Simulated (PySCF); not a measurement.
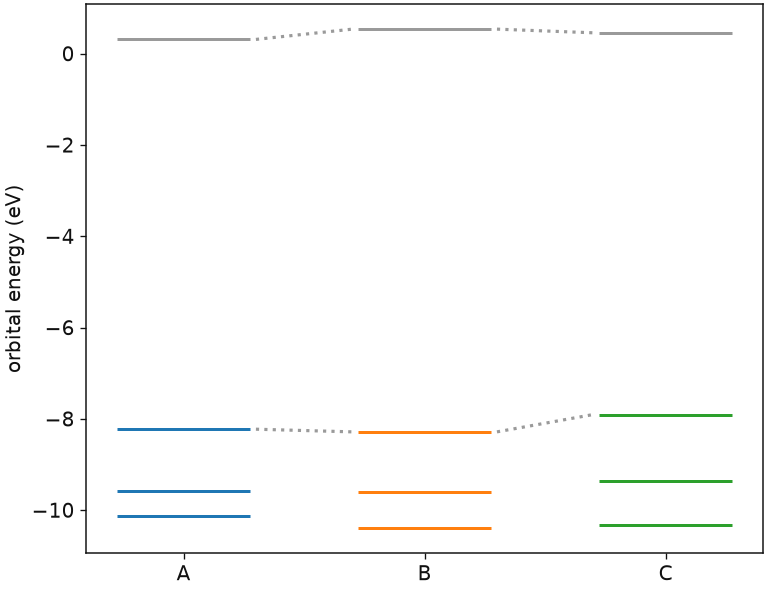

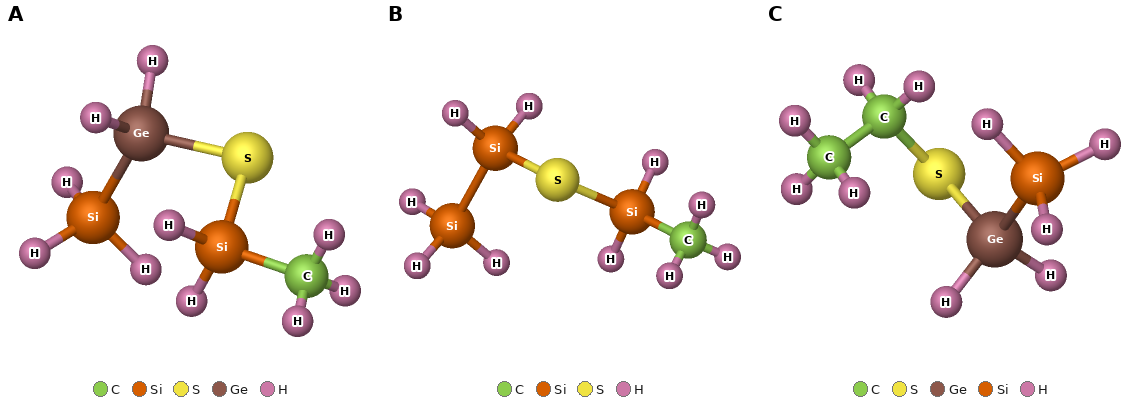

Related molecules: A is CH₁₀GeSSi₂, SMILES C[SiH2][S][GeH2][SiH3], singlet; B is CH₁₀SSi₃, SMILES C[SiH2]S[SiH2][SiH3]; C is C₂H₁₀GeSSi, SMILES CC[S][GeH2][SiH3], singlet. Frontier orbital energies, CAM-B3LYP/def2-SVPD with PySCF, at a GFN2-xTB geometry (no frequency check); drawn are at most three filled levels and, in grey, the LUMO with any level within 0.03 eV of it; dotted lines join the HOMOs and the LUMOs.

What does the change do to the frontier levels?

Answer. From A to B the HOMO falls by 0.06 eV and the LUMO rises by 0.23 eV, so the separation goes from 8.54 to 8.82 eV. From A to C the HOMO rises by 0.32 eV and the LUMO rises by 0.14 eV, so the separation goes from 8.54 to 8.36 eV.

Limits of at least one run: empty levels above zero depend strongly on the basis; one conformer of a flexible molecule; the tight-binding geometry is rougher than a DFT one and adds to the error.

Timing: 3 timed runs behind this (TDDFT CAM-B3LYP/def2-SVPD; inputs of 15 atoms) needed 59 to 83 s of wall time each, on one thread of Arm Neoverse N1. The hosts were shared, so the times are rough.
